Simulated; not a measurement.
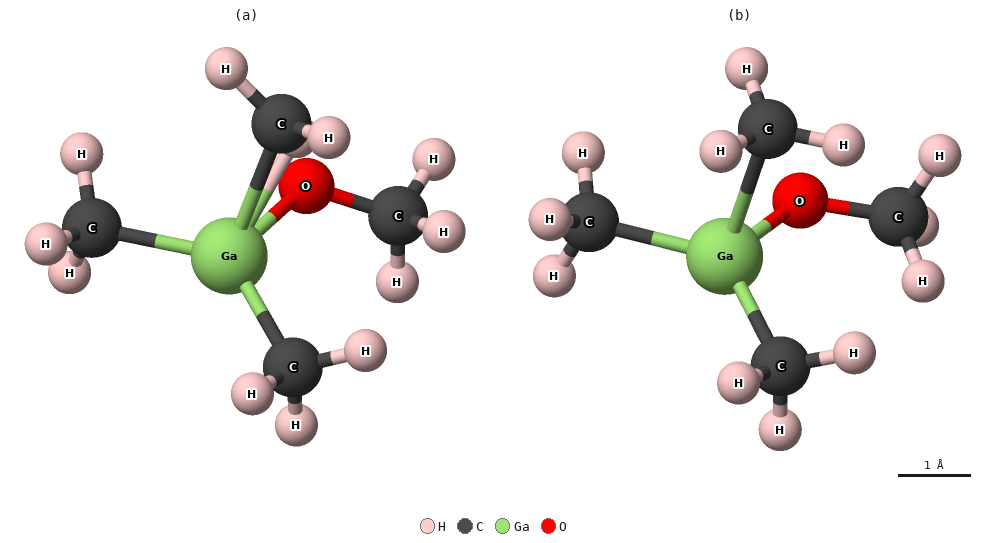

The structure of C4H12GaO (multiplicity 2) (started from a transition state, displaced along its imaginary mode) before (left) and after (right) a relaxation, at one scale.

The picture is a ball-and-stick view, seen at a tilt.

Computed with an electronic-structure code, UKS PBE0-D4/def2-TZVP. (force threshold 0.005 eV/Å; at most 200 steps)

Describe what moved and what it gained.

Answer. After 57 accepted moves (68 points after the start) the energy has fallen by 140.7 kJ/mol. Largest force component: 8 eV/Å at the start, 0.0025 eV/Å at the end. The line search rejected the trial steps at points 14, 15, 22, 37, 38, 41, 48, 49 and more of the run, counted from 0. The forces were under the threshold at step 32 (counted from 0), but the run went on from there. The atom that moves furthest after the best rigid fit is an H atom (1.36 Å). By element the largest moves are H 1.36 Å, O 0.32 Å, C 0.23 Å, Ga 0.17 Å. Some distances before and after: Ga–H 1.937 → 2.803 Å, C–H 0.941 → 1.082 Å, C–Ga 2.313 → 2.442 Å, Ga–O 1.872 → 1.818 Å. Among the angles between lasting bonds that change: H–C–Ga 55.2° → 97.9°, Ga–C–H 117.8° → 96.7°, Ga–C–H 117.1° → 98.1°. Among other motions, groups turn about C–Ga by about 55°, C–O by about 50°.

Time and hardware: the PBE0-D4/def2-TZVP run behind this (18 atoms in its input) needed 3.6 min on one NVIDIA H100 GPU, with 4 threads of AMD EPYC 7R13. Launch command: `dft run in.yaml --threads 4 --pin off --events-out ev --progress --plain --max-ram 66560MiB --backend cuda --devices 0, --max-vram 37GiB`. The host and GPU were shared with other jobs. The program was a development build.
